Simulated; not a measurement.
# PH3 (SMILES P) at HSE06/6-31G

What is the electronic atomisation energy of PH3 at HSE06/6-31G? 

The calculation is run with an electronic-structure code.

60 further runs of the same task are left out: 2 that didn't finish, 58 set aside as unsound or not needed.

**1. The system as given**

PH3 has 4 atoms, charge 0, and is taken as a singlet. As SMILES, `P`. The coordinates come from a PBE0-D4/def2-TZVP relaxation.

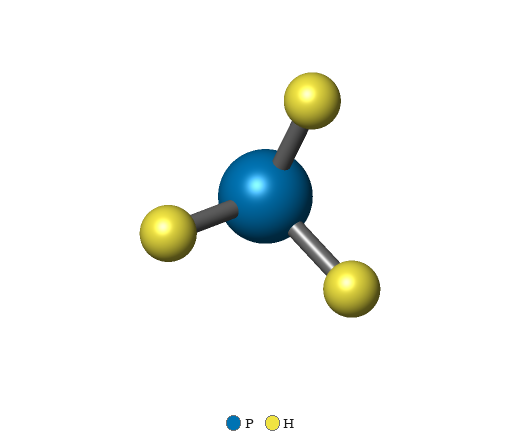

The structure, seen from a chosen angle (phosphorus blue, hydrogen yellow).

**2. A single-point energy at HSE06/6-31G**

in.yaml

```yaml
basis:
  gaussian:
    orbitals: 6-31G
crystal:
  periodic: [false, false, false]
  atoms:
    - {symbol: P, position_ang: [0.346000, -0.326500, -0.332800]}
    - {symbol: H, position_ang: [0.630900, -0.034000, 1.027000]}
    - {symbol: H, position_ang: [-1.005500, -0.663000, -0.057200]}
    - {symbol: H, position_ang: [0.028700, 1.023500, -0.636900]}
hamiltonian:
  xc: {name: HSE06}
accuracy: high
```

Command:

```console
$ dft run in.yaml --threads 1 --pin off --max-ram 2610MiB --events-out events.jsonl --progress --plain --runs-dir runs
```

The log of the run:

```text
Warning: RAYON_NUM_THREADS=1 ignored (pool sized by the plan → 1); use --threads N
Functional definition: HSE06
  name "HSE06"
  parameter a = 0.25
  parameter omega = 0.11/bohr
  exchange = pbe_x - a*pbe_x_sr(omega) + a*exact_x_sr(omega)
  correlation = pbe_c
408 factors; integrals over basis functions are off by at most 3.9e-9 eV
65 factors; integrals over basis functions are off by at most 5.0e-10 eV
mean field evaluation 1: about -9331.5074 eV, gradient 7.9e0 eV
mean field evaluation 2: about -9331.5679 eV, gradient 7.2e0 eV
mean field evaluation 4: about -9331.7595 eV, gradient 1.5e-1 eV
mean field evaluation 8: about -9331.7567 eV, gradient 8.9e-4 eV
mean field -9331.75674495 eV, -342.9357350849 hartree, gradient 3.0e-8 eV, S^2 0.000000; 0 other end points of the search recorded, 0 dependent functions left out
reference -9331.75674710 eV, -342.9357351642 hartree; 9, 9 occupied and 10, 10 virtual orbitals, 408 factors
Total energy: -9331.75674710 eV, -342.9357351642 hartree
```

Wall time 0.9 s (1 thread of Arm Neoverse V1, shared host).

**3. The H atom at the same level**

job.yaml

```yaml
basis:
  gaussian: {orbitals: 6-31G}
crystal:
  periodic: [false, false, false]
  atoms:
    - {symbol: H, position_ang: [0.000000, 0.000000, 0.000000]}
magnetization: {spin_polarized: true, initial_magnetization: 1}
hamiltonian: {xc: {name: HSE06}}
accuracy: high
```

Command:

```console
$ dft run job.yaml --threads 1 --pin off --max-ram 2610MiB --events-out events.jsonl --progress --plain --runs-dir runs
```

The log of the run:

```text
Warning: RAYON_NUM_THREADS=1 ignored (pool sized by the plan → 1); use --threads N
[... 6 set-up lines as earlier in the session ...]
3 factors; integrals over basis functions are off by at most 5.4e-10 eV
3 factors; integrals over basis functions are off by at most 1.8e-10 eV
mean field evaluation 1: about -13.5737 eV, gradient 2.9e-1 eV
mean field evaluation 2: about -13.5745 eV, gradient 1.4e-2 eV
mean field evaluation 4: about -13.5739 eV, gradient 1.1e-7 eV
mean field evaluation 8: about -13.5739 eV, gradient 2.0e-9 eV
mean field -13.57385469 eV, -0.4988299592 hartree, gradient 2.0e-9 eV, S^2 0.750000; 0 other end points of the search recorded, 0 dependent functions left out
reference -13.57385630 eV, -0.4988300185 hartree; 1, 0 occupied and 1, 2 virtual orbitals, 3 factors
Total energy: -13.57385630 eV, -0.4988300185 hartree
```

Run time: 0.18 s. Hardware: 1 thread of Arm Neoverse V1, shared host.

**4. The P atom**

in.yaml

```yaml
crystal:
  periodic: [false, false, false]
  atoms:
    - symbol: P
      position_ang: [0.000000, 0.000000, 0.000000]
basis:
  gaussian: {orbitals: 6-31G}
magnetization: {spin_polarized: true, initial_magnetization: 3}
hamiltonian: {xc: hse06}
accuracy: high
```

Run the same way, it converges to -341.10457 Eh (log not shown).

**5. Outcome**

Level: HSE06/6-31G.

| quantity | value |
| --- | --- |
| molecule: total energy | -342.93574 Eh |
| H atom: total energy | -0.49883 Eh |
| H atom: ⟨S²⟩ | 0.750 |
| P atom: total energy | -341.10457 Eh |
| P atom: ⟨S²⟩ | 3.750 |
| electronic atomisation energy | 9.107 eV |

Taking the molecule apart into free atoms costs 9.11 eV (210 kcal/mol), before zero-point energy and without spin-orbit coupling. The basis has no polarisation functions, which makes bonds too weak.
